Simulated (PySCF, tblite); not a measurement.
# C₃H₁₀OSeSi₂: geometry, infrared bands and NMR shifts

Aim: predict the infrared bands and NMR shifts of C₃H₁₀OSeSi₂ (`CCC(=O)[SiH2][Se][SiH3]`).

Programs: tblite 0.8.0 and PySCF 2.14.0, with density-fitted response routines of our own. Each step states its level of theory. These are calculated values for one molecule in the gas phase, unless marked as measured. Atoms are numbered from 0 throughout.

## Step 1: The molecule as given

17 atoms, charge 0, multiplicity 1; geometry from: force field or distance geometry start.

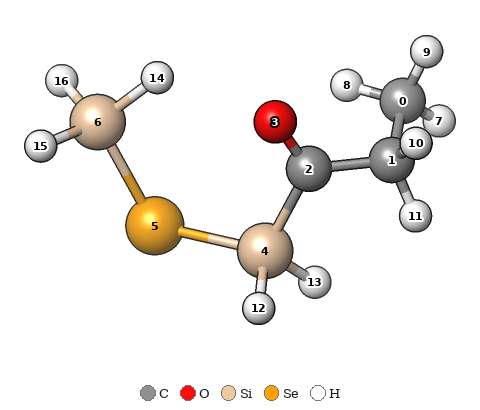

The starting geometry (carbon grey, oxygen red, silicon light orange, selenium orange, hydrogen white), atoms numbered.

## Step 2: Relaxing the molecule with GFN2-xTB

What the job is given:

```
{"job": {"kind": "relax", "xc": "GFN2-xTB", "basis": "xTB"}, "charge": 0, "multiplicity": 1}
C     -2.140100     1.002500     0.690800
C     -2.025700    -0.075000    -0.370300
C     -0.559200    -0.231700    -0.645900
O     -0.012100     0.601100    -1.352000
Si     0.292600    -1.685900     0.090100
Se     2.338000    -1.214700     0.893800
Si     3.285600     0.631800    -0.049100
H     -2.727000     0.653500     1.553600
H     -1.110900     1.290100     1.015300
H     -2.612600     1.875800     0.196300
H     -2.537500     0.207200    -1.300800
H     -2.419900    -1.073700     0.004700
H      0.328000    -2.735600    -0.938300
H     -0.510200    -2.232900     1.207200
H      2.164800     1.415100    -0.613400
H      4.227100     0.188700    -1.081600
H      4.012300     1.395700     0.988600
```

Command:

```sh
OMP_NUM_THREADS=1 python probes_run.py task.json out
```

One launch serves the whole session: the jobs run in the order shown.

The log of the run:

```text
step      E/eV     max force
  0    -605.14745    2.357
  1    -605.28341    1.721
  2    -605.31878    1.076
  3    -605.34296    0.451
  4    -605.36166    0.315
  5    -605.37258    0.321
  6    -605.38268    0.207
  7    -605.38841    0.163
  8    -605.39365    0.222
  9    -605.39843    0.228
 10    -605.40353    0.156
 11    -605.40821    0.157
 12    -605.41184    0.161
 13    -605.41447    0.161
 14    -605.41691    0.135
 15    -605.41943    0.148
 16    -605.42163    0.120
 17    -605.42316    0.114
 18    -605.42419    0.081
 19    -605.42512    0.077
 20    -605.42618    0.102
 21    -605.42738    0.114
 22    -605.42873    0.098
 23    -605.43036    0.096
 24    -605.43258    0.137
 25    -605.43556    0.205
 26    -605.43897    0.211
 27    -605.44237    0.174
 28    -605.44593    0.171
 29    -605.45047    0.219
 30    -605.45650    0.264
 31    -605.46376    0.302
 32    -605.47166    0.206
 33    -605.47774    0.209
 34    -605.47010    0.882
 35    -605.48717    0.304
 36    -605.49173    0.222
 37    -605.50786    0.316
 38    -605.51365    0.270
 39    -605.52735    0.336
 40    -605.54093    0.319
 41    -605.55339    0.378
 42    -605.56474    0.460
 43    -605.58126    0.304
 44    -605.58994    0.296
 45    -605.60777    0.293
 46    -605.61829    0.279
 47    -605.62532    0.183
 48    -605.62914    0.301
 49    -605.63261    0.173
 50    -605.63651    0.089
 51    -605.63870    0.088
 52    -605.64147    0.108
 53    -605.64392    0.102
 54    -605.64689    0.100
 55    -605.64923    0.105
 56    -605.65108    0.094
 57    -605.65257    0.112
 58    -605.65414    0.092
 59    -605.65589    0.095
 60    -605.65762    0.091
 61    -605.65886    0.100
 62    -605.66036    0.078
 63    -605.66146    0.059
 64    -605.66222    0.053
 65    -605.66274    0.048
 66    -605.66317    0.035
 67    -605.66353    0.041
 68    -605.66388    0.039
 69    -605.66426    0.057
 70    -605.66475    0.064
 71    -605.66525    0.053
 72    -605.66562    0.047
 73    -605.66586    0.041
 74    -605.66608    0.039
 75    -605.66639    0.044
 76    -605.66687    0.065
 77    -605.66747    0.063
 78    -605.66803    0.041
 79    -605.66843    0.035
 80    -605.66872    0.042
 81    -605.66895    0.040
 82    -605.66923    0.038
 83    -605.66961    0.046
 84    -605.67009    0.050
 85    -605.67063    0.072
 86    -605.67113    0.068
 87    -605.67157    0.057
 88    -605.67195    0.059
 89    -605.67238    0.059
 90    -605.67291    0.080
 91    -605.67353    0.096
 92    -605.67411    0.049
 93    -605.67456    0.047
 94    -605.67489    0.052
 95    -605.67519    0.039
 96    -605.67556    0.043
 97    -605.67609    0.052
 98    -605.67670    0.060
 99    -605.67741    0.070
100    -605.67818    0.082
101    -605.67899    0.066
102    -605.67977    0.063
103    -605.68048    0.058
104    -605.68117    0.114
105    -605.68193    0.084
106    -605.68284    0.104
107    -605.68403    0.100
108    -605.68492    0.069
109    -605.68574    0.078
110    -605.68668    0.087
111    -605.68774    0.086
112    -605.68874    0.104
113    -605.68963    0.118
114    -605.69078    0.142
115    -605.69235    0.125
116    -605.69446    0.163
117    -605.69801    0.188
118    -605.70092    0.125
119    -605.70327    0.086
120    -605.70440    0.115
121    -605.70482    0.185
122    -605.70614    0.086
123    -605.70715    0.060
124    -605.70910    0.073
125    -605.70986    0.106
126    -605.71062    0.065
127    -605.71142    0.053
128    -605.71194    0.078
129    -605.71262    0.070
130    -605.71370    0.110
131    -605.71578    0.124
132    -605.71740    0.098
133    -605.71894    0.082
134    -605.71993    0.076
135    -605.72084    0.069
136    -605.72139    0.058
137    -605.72176    0.051
138    -605.72216    0.070
139    -605.72294    0.088
140    -605.72379    0.087
141    -605.72503    0.108
142    -605.72629    0.095
143    -605.72685    0.100
144    -605.72780    0.064
145    -605.72824    0.074
146    -605.72901    0.046
147    -605.72937    0.056
148    -605.72982    0.035
149    -605.73020    0.043
150    -605.73041    0.046
151    -605.73064    0.048
152    -605.73088    0.038
153    -605.73100    0.054
154    -605.73111    0.038
155    -605.73123    0.036
156    -605.73134    0.033
157    -605.73144    0.027
158    -605.73153    0.021
159    -605.73160    0.025
160    -605.73165    0.019
161    -605.73170    0.015
162    -605.73175    0.017
163    -605.73182    0.023
164    -605.73194    0.029
165    -605.73210    0.031
166    -605.73228    0.028
167    -605.73240    0.020
168    -605.73246    0.016
169    -605.73250    0.014
170    -605.73255    0.013
171    -605.73259    0.017
172    -605.73264    0.016
173    -605.73268    0.014
174    -605.73272    0.012
175    -605.73275    0.014
176    -605.73279    0.018
177    -605.73284    0.022
178    -605.73291    0.024
179    -605.73303    0.028
180    -605.73319    0.029
181    -605.73338    0.036
182    -605.73356    0.040
183    -605.73373    0.036
184    -605.73391    0.026
185    -605.73408    0.032
186    -605.73426    0.028
187    -605.73441    0.023
188    -605.73456    0.023
189    -605.73470    0.026
190    -605.73487    0.035
191    -605.73502    0.036
192    -605.73517    0.028
193    -605.73528    0.031
194    -605.73536    0.037
195    -605.73548    0.027
196    -605.73555    0.024
197    -605.73562    0.016
198    -605.73569    0.019
199    -605.73577    0.021
200    -605.73576    0.040
201    -605.73591    0.014
202    -605.73602    0.015
203    -605.73304    0.182
204    -605.73614    0.019
205    -605.73624    0.018
206    -605.73417    0.147
207    -605.73641    0.022
208    -605.73647    0.036
209    -605.73636    0.039
210    -605.73506    0.208
211    -605.73678    0.014
212    -605.73712    0.020
213    -605.73314    0.271
214    -605.73738    0.033
215    -605.73756    0.042
216    -605.73726    0.136
217    -605.73780    0.060
218    -605.73785    0.070
219    -605.73789    0.085
220    -605.73792    0.084
221    -605.73802    0.085
222    -605.73810    0.079
223    -605.73818    0.082
224    -605.73834    0.085
225    -605.73861    0.085
226    -605.73904    0.081
227    -605.73953    0.082
228    -605.74010    0.083
229    -605.74068    0.082
230    -605.74164    0.092
231    -605.74280    0.117
232    -605.74426    0.116
233    -605.74644    0.116
234    -605.74416    0.223
235    -605.74812    0.095
236    -605.74870    0.104
237    -605.74995    0.052
238    -605.75080    0.056
239    -605.75134    0.039
240    -605.75177    0.040
241    -605.75189    0.030
242    -605.75201    0.026
243    -605.75214    0.024
244    -605.75220    0.022
245    -605.75231    0.016
246    -605.75239    0.024
247    -605.75243    0.023
248    -605.75249    0.017
249    -605.75254    0.018
250    -605.75258    0.016
251    -605.75261    0.016
252    -605.75263    0.011
253    -605.75265    0.009
```

Along the way: (not every step is listed)

```csv
step,energy from step 0 (eV),largest force (eV/Å)
0,0.0000,2.3565
1,-0.1360,1.7211
2,-0.1713,1.0757
3,-0.1955,0.4512
4,-0.2142,0.3147
5,-0.2251,0.3206
6,-0.2352,0.2069
7,-0.2410,0.1627
8,-0.2462,0.2219
32,-0.3242,0.2058
56,-0.5036,0.0938
80,-0.5213,0.0417
104,-0.5337,0.1143
128,-0.5645,0.0782
152,-0.5834,0.0377
176,-0.5853,0.0176
200,-0.5883,0.0404
224,-0.5909,0.0853
248,-0.6050,0.0167
249,-0.6051,0.0181
250,-0.6051,0.0156
251,-0.6052,0.0158
252,-0.6052,0.0112
253,-0.6052,0.0085
```

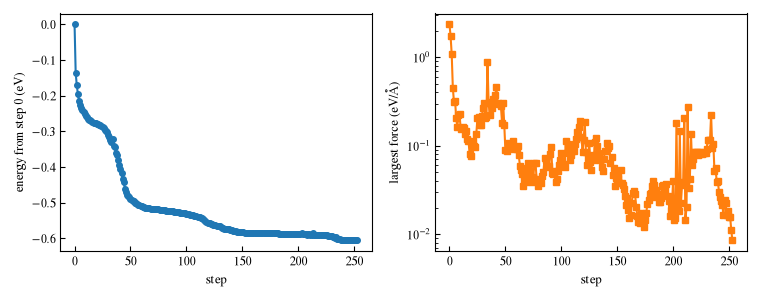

Energy and force, step by step.

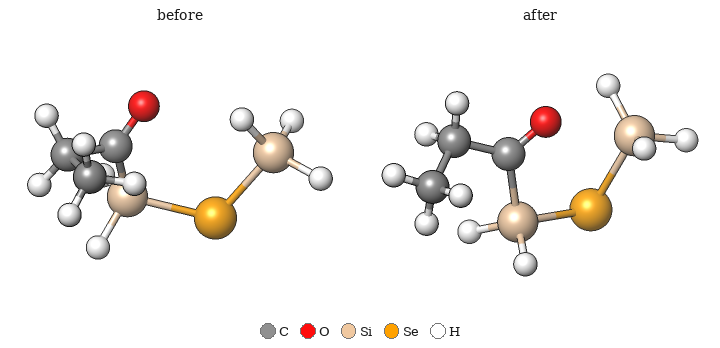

The geometry before (left) and after (right).

Close pairs (by a distance rule), those that changed most:

```csv
bond,before (Å),after (Å),change (Å)
C2–Si4,1.839,1.927,+0.088
Se5–Si6,2.280,2.347,+0.067
C1–H11,1.137,1.094,-0.043
C0–H8,1.117,1.087,-0.030
Si6–H14,1.479,1.454,-0.026
C0–H9,1.109,1.088,-0.022
Si4–H13,1.480,1.463,-0.017
Si4–Se5,2.248,2.233,-0.015
```

The end geometry stands in the next job.

## Step 3: Vibrational analysis with GFN2-xTB

What the job is given:

```
{"job": {"kind": "ir", "xc": "GFN2-xTB", "basis": "xTB"}, "charge": 0, "multiplicity": 1}
C     -2.554107     0.224979     0.560209
C     -1.666929     0.183779    -0.678237
C     -0.205059     0.120334    -0.338431
O      0.593782     0.865293    -0.867392
Si     0.402938    -1.205717     0.920322
Se     2.595987    -1.387176     0.542732
Si     3.108504     0.612418    -0.573675
H     -3.597854     0.297091     0.263937
H     -2.427155    -0.672497     1.160463
H     -2.312119     1.090256     1.172972
H     -1.854883     1.051027    -1.316492
H     -1.887675    -0.720407    -1.253126
H     -0.286654    -2.460051     0.631989
H      0.094866    -0.716923     2.264401
H      2.676532     1.729888     0.249558
H      2.743134     0.486246    -1.974521
H      4.569695     0.513490    -0.475697
```

The log of the run:

```text
mode    cm-1     km/mol
  1      34.9      4.32
  2      47.6      0.38
  3      68.2      1.36
  4     108.8     20.97
  5     140.3      1.16
  6     167.9      0.52
  7     209.2      1.32
  8     293.3      5.92
  9     307.6     37.61
 10     373.7      3.20
 11     396.2     14.61
 12     437.0     51.50
 13     443.3     29.82
 14     521.1      1.69
 15     528.6     72.85
 16     548.5     45.25
 17     590.9     29.25
 18     611.5     25.15
 19     663.1    189.49
 20     717.7    520.81
 21     758.9    254.78
 22     812.0    314.75
 23     819.2    125.25
 24     878.8    112.78
 25     959.2     16.92
 26    1025.8      2.23
 27    1090.1      3.36
 28    1160.6     26.02
 29    1215.9      7.27
 30    1303.1      0.74
 31    1410.3      5.93
 32    1448.1      6.91
 33    1494.8      7.22
 34    1498.2      7.10
 35    1701.0    148.29
 36    2221.9    266.35
 37    2249.1    235.36
 38    2277.5    207.07
 39    2310.5    105.60
 40    2345.9    297.71
 41    2952.3     12.59
 42    2974.4     15.64
 43    3038.7     25.92
 44    3041.3     42.00
 45    3044.9     12.63
```

Which atoms move in the most intense modes:

```csv
cm⁻¹,km/mol,atoms
663,189.5,"H13 38 %, H12 23 %"
718,520.8,"H15 26 %, H14 25 %, H16 22 %"
759,254.8,"H12 48 %, H13 47 %"
812,314.8,"H14 30 %, H16 25 %, H15 23 %"
2222,266.4,H16 94 %
2249,235.4,H13 96 %
2278,207.1,H12 96 %
2346,297.7,"H15 54 %, H14 41 %"
```

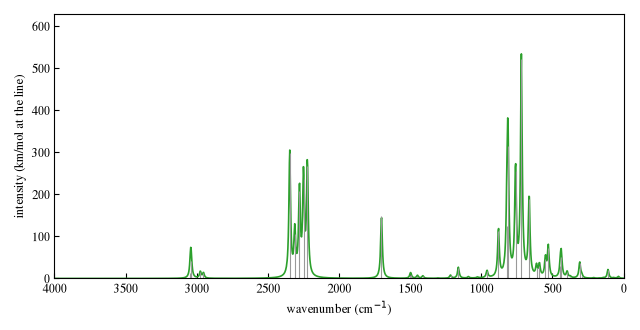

The infrared spectrum from these modes, unscaled. Lines are broadened to a width of 14 cm⁻¹ (Lorentzian).

## Step 4: NMR shieldings: PBE0/pcSseg-1

Settings changed since step 3:

```diff
@@ -1,2 +1,2 @@
-{"job": {"kind": "ir", "xc": "GFN2-xTB", "basis": "xTB"}, "charge": 0, "multiplicity": 1}
+{"job": {"kind": "nmr", "xc": "PBE0", "basis": "pcSseg-1"}, "charge": 0, "multiplicity": 1}
 C     -2.554107     0.224979     0.560209
```

Level: GIAO PBE0/pcSseg-1 NMR shielding, non-relativistic, gas phase.

The log of the run:

```text
coarse grid: 65600 points
cycle   1  E = -3174.9559760295  dE = -3.801e-01  |g| = 9.660e-01  |ddm| = 3.834e+00
cycle   2  E = -3174.5799293452  dE =  3.760e-01  |g| = 1.594e+00  |ddm| = 1.933e+00
cycle   3  E = -3175.0496907629  dE = -4.698e-01  |g| = 3.740e-01  |ddm| = 1.661e+00
cycle   4  E = -3175.0745910089  dE = -2.490e-02  |g| = 7.140e-02  |ddm| = 3.056e-01
cycle   5  E = -3175.0756303197  dE = -1.039e-03  |g| = 2.499e-02  |ddm| = 8.001e-02
cycle   6  E = -3175.0757753436  dE = -1.450e-04  |g| = 4.168e-03  |ddm| = 2.271e-02
cycle   7  E = -3175.0757778268  dE = -2.483e-06  |g| = 1.201e-03  |ddm| = 4.901e-03
final grid: 135480 points
cycle   8  E = -3175.0758329423  dE =  4.275e-07  |g| = 1.982e-03  |ddm| = 3.512e-03
cycle   9  E = -3175.0758307270  dE =  2.215e-06  |g| = 3.920e-03  |ddm| = 4.427e-03
cycle  10  E = -3175.0758337641  dE = -3.037e-06  |g| = 4.249e-04  |ddm| = 2.863e-03
cycle  11  E = -3175.0758338031  dE = -3.909e-08  |g| = 3.216e-05  |ddm| = 4.728e-04
cycle  12  E = -3175.0758338034  dE = -2.151e-10  |g| = 6.588e-06  |ddm| = 4.086e-05
converged SCF energy = -3175.0758338034

GIAO shielding tensors (ppm)
atom      isotropic    diamagn.    paramagn.     s11        s22        s33       span
  0 C      176.256     248.965     -72.709    171.380    175.216    182.172     10.792
  1 C      138.362     252.254    -113.892    110.783    128.479    175.825     65.043
  2 C      -61.577     256.130    -317.707   -168.469   -109.310     93.049    261.518
  3 O     -442.538     404.201    -846.739  -1176.455   -467.570    316.412   1492.867
  4 Si     397.136     881.867    -484.731    348.039    364.755    478.613    130.575
  5 Se    2494.355    3003.902    -509.547   2294.703   2518.506   2669.854    375.151
  6 Si     406.962     877.603    -470.641    363.496    402.419    454.971     91.474
  7 H       30.201      27.485       2.716     25.936     27.353     37.315     11.379
  8 H       30.218      30.403      -0.185     25.863     29.778     35.013      9.150
  9 H       30.669      30.464       0.205     27.066     28.419     36.524      9.458
 10 H       29.002      31.548      -2.545     24.766     28.906     33.335      8.569
 11 H       29.234      31.393      -2.159     27.211     27.510     32.980      5.769
 12 H       26.488      30.007      -3.519     21.658     25.369     32.438     10.781
 13 H       26.537      30.122      -3.585     21.312     25.634     32.665     11.352
 14 H       26.538      29.255      -2.718     23.169     24.110     32.333      9.164
 15 H       26.438      29.163      -2.725     22.891     23.807     32.616      9.725
 16 H       27.043      27.495      -0.452     22.185     25.424     33.520     11.335
```

Wall time 75 s (1 thread of Arm Neoverse N1, shared host); peak memory 1 GiB.

The references, computed at this level on geometries of the same kind, shield at (ppm): ¹H TMS 31.72, ¹³C TMS 186.9, ²⁹Si TMS 349.2, ¹⁷O H2O 336.1, ⁷⁷Se Me2Se 1758. Their shielding less the atom's gives the shift. The references are single molecules in the gas phase, so shifts against H2O, NH3, PH3, H3PO4 or CFCl3 are not on the usual liquid scales and can be off by tens of ppm. Atoms listed in one row are averaged.

```csv
atoms,environment,σ (ppm),δ (ppm)
C2,carbonyl carbon,-61.6,248.5
C1,sp3 CH2 α to a carbonyl,138.4,48.6
C0,methyl carbon,176.3,10.7
"H12, H13","hydrogen on a silicon bonded to C, Se",26.51,5.20
"H14, H15, H16",hydrogen on a silicon bonded to Se,26.67,5.04
"H10, H11",hydrogen on an sp3 CH2 α to a carbonyl,29.12,2.60
"H7, H8, H9",hydrogen on a methyl carbon,30.36,1.35
O3,carbonyl oxygen,-442.5,778.6
Si4,"silicon bonded to C, Se, 2 H",397.1,-48.0
Si6,"silicon bonded to Se, 3 H",407.0,-57.8
Se5,selenium bonded to 2 Si,2494,-736
```

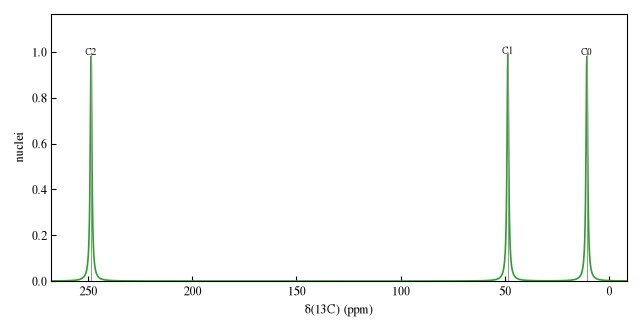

¹³C lines at the computed shifts, without couplings. Lines are broadened to a width of 0.95 ppm (Lorentzian).

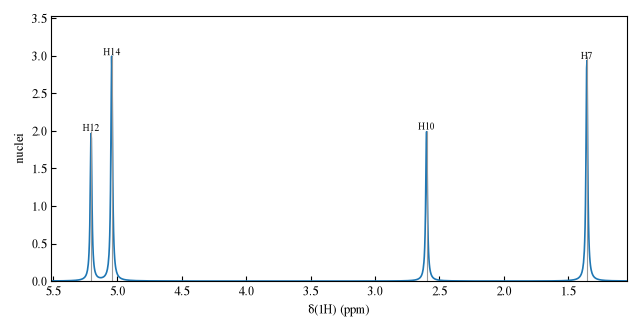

¹H lines at the computed shifts, without couplings. Lines are broadened to a width of 0.02 ppm (Lorentzian).

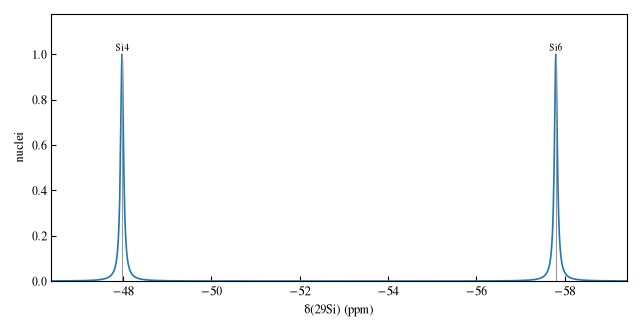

²⁹Si lines at the computed shifts, without couplings. Lines are broadened to a width of 0.08 ppm (Lorentzian).

Charges from the same density, by scheme (e):

```csv
atoms,Mulliken,IAO,Hirshfeld,ESP fit
C0,-0.32,-0.42,-0.11,-0.27
C1,-0.24,-0.30,-0.07,0.20
C2,0.02,0.16,0.10,0.20
O3,-0.38,-0.37,-0.16,-0.35
Si4,0.61,0.55,0.27,0.31
Se5,-0.63,-0.34,-0.15,-0.31
Si6,0.58,0.53,0.26,0.25
```

ESP fit charges:

C0 -0.27; C1 0.20; C2 0.20; O3 -0.35; Si4 0.31; Se5 -0.31; Si6 0.25; H7 0.08; H8 0.06; H9 0.09; H10 -0.01; H11 -0.01; H12 -0.05; H13 -0.07; H14 -0.02; H15 -0.03; H16 -0.05

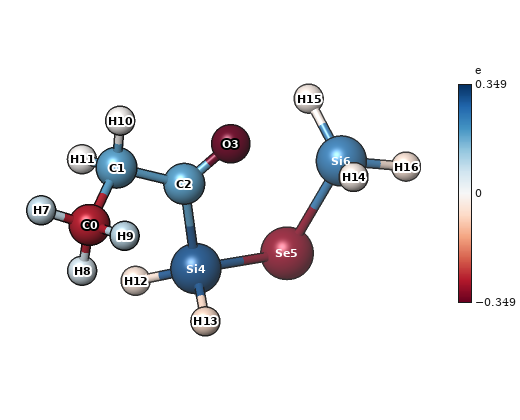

ESP fit charges, as colours on the atoms.

Mayer bond orders: C0–C1 1.04, C1–C2 0.96, C2–O3 1.87, C2–Si4 0.80, Si4–Se5 1.04, Se5–Si6 0.83.

## Step 5: Outcome

| quantity | value |
| --- | --- |
| strongest single infrared mode (GFN2-xTB) | 718 cm⁻¹, 521 km/mol |
| zero-point energy (GFN2-xTB) | 73.3 kcal/mol |
| ¹³C shifts against TMS (PBE0/pcSseg-1) | 248.5, 48.6, 10.7 ppm |
| ¹H shifts against TMS (PBE0/pcSseg-1, means over atoms taken as alike) | 5.20, 5.04, 2.60, 1.35 ppm |
| ¹⁷O shifts against H2O (PBE0/pcSseg-1) | 778.6 ppm |
| ²⁹Si shifts against TMS (PBE0/pcSseg-1) | -48.0, -57.8 ppm |
| ⁷⁷Se shifts against Me2Se (PBE0/pcSseg-1) | -736 ppm |

**Reading.** Over 253 steps the energy fell by 0.605 eV; of the close pairs, C2–Si4 changed most, 1.839 to 1.927 Å. No mode is imaginary among the 45: a minimum at this level. The strongest single mode, at 718 cm⁻¹, has its largest shares on H15, H14 and H16 (the list is cut at 3 atoms). GFN2-xTB is a fitted tight-binding method: band positions and strengths are rough. Its intensities can rank the bands wrongly. At PBE0/pcSseg-1: The largest span, 1493 ppm, is at O3, where the paramagnetic term is -847 ppm. Spin-orbit coupling is left out, which matters for shieldings and couplings at and beside the heavy atoms.
